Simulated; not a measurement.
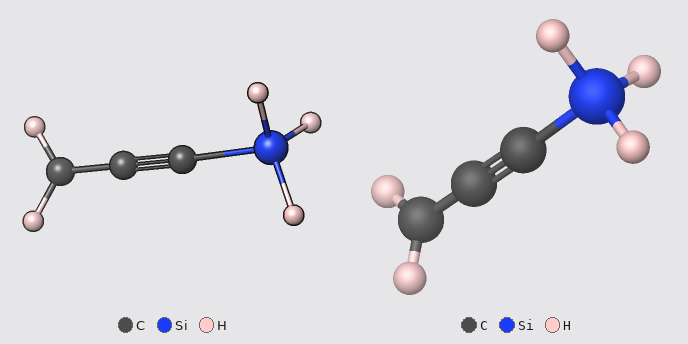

The same structure drawn twice, from different directions.

The species has charge +1 and is a spin singlet. The computed structure is the end point of a PBE0-D4/def2-TZVP optimisation. No frequency run is at hand to confirm it as a minimum.

Describe the molecule.

Formula C₃H₅Si⁺. SMILES: `[CH2+]C#C[SiH3]`. It has no ring. Among its groups: alkyne, Si–H bond. This geometry has Cs symmetry. Coordination: 1 C trigonal planar; 2 C linear; 1 Si tetrahedral.

Time and hardware: the PBE0-D4/def2-TZVP relaxation behind this (9 atoms in its input) took 38 s of wall time on 2 threads of Arm Neoverse V2. The host was shared, and the program was a development build.
